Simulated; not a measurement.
```sh
dft run in.yaml --threads 2 --pin off --events-out ev --progress --plain --max-ram 4352MiB
```

```yaml
crystal:
  periodic: [false, false, false]
  atoms:
    - {symbol: B, position_ang: [-0.139303, 1.684292, -1.185122]}
    - {symbol: B, position_ang: [-0.546753, 0.192251, -0.671681]}
    - {symbol: C, position_ang: [-0.754159, -1.045250, -0.114582]}
    - {symbol: Al, position_ang: [0.586829, -1.119837, 1.289348]}
    - {symbol: H, position_ang: [-0.715213, 2.204383, -2.094541]}
    - {symbol: H, position_ang: [0.747199, 2.290307, -0.660921]}
    - {symbol: H, position_ang: [-1.410713, -1.890837, -0.258227]}
    - {symbol: H, position_ang: [1.557072, 0.111620, 1.514832]}
    - {symbol: H, position_ang: [0.675022, -2.426939, 2.180904]}
basis:
  gaussian: {orbitals: def2-TZVPP}
hamiltonian: {xc: pbe, dispersion: d4}
```

Describe the molecule in this file.

It has 9 atoms: 1 carbon, 5 hydrogen, 1 aluminium and 2 boron (CH5AlB2). As SMILES it reads `B/B=[CH]\[AlH2]`. Among its groups: B–H bond. The point group is Cs. All atoms lie on one plane. Coordination: 1 B trigonal planar; 1 B linear; 1 C trigonal planar; 1 Al trigonal planar.

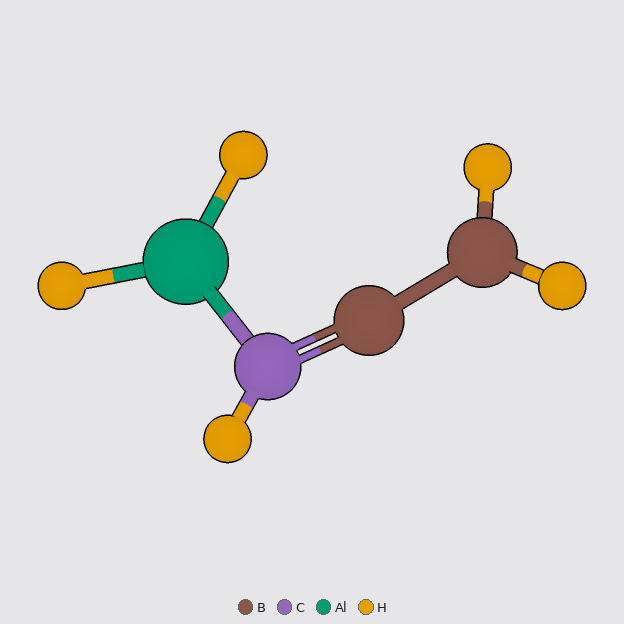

Run time: the PBE-D4/def2-TZVPP run behind this (9 atoms in its input) needed 2.6 s of wall time on 2 threads of Intel Xeon Platinum 8259CL. The host was shared with other jobs. The program was a development build.
